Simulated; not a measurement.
# Bands of 1T-ZnBr₂ monolayer along high-symmetry lines

1T-ZnBr₂ monolayer; a = 3.587 Å in the plane. The bands below were computed with RPBE (a plane-wave cutoff of 420 eV and 18 × 18 × 1 k-points). Zero is the top of the valence band.

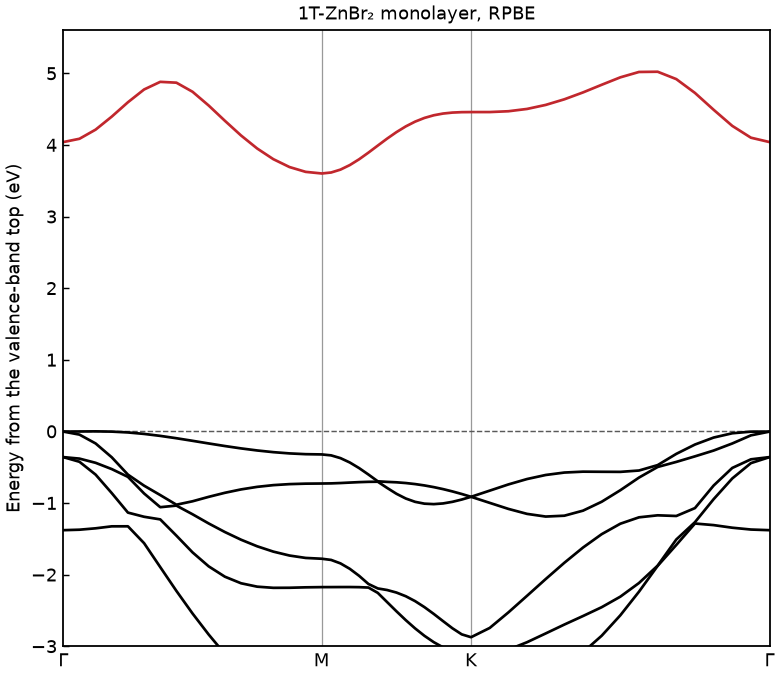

Along this path the valence-band top lies between Γ and M (about 12 % of the way from Γ) and the conduction-band bottom at M. That makes an indirect gap of 3.60 eV. Vertical transitions start at 3.92 eV, at M. RPBE as a rule gives too small a gap, so the measured one is probably larger. The run leaves out spin–orbit coupling, which splits some of these bands by up to a few tenths of an eV.

```
point  highest filled (eV)  lowest empty (eV)  difference (eV)
    Γ                 0.00               4.04             4.04
    M                −0.32               3.60             3.92
    K                −0.91               4.46             5.37
```

Measured cost: 12 s on 4 threads of Arm Neoverse V2, shared host (SCF, bands and DOS, RPBE-D3(BJ), ZnBr2, 3 atoms, k-mesh 18×18×1, cutoff 420 eV).
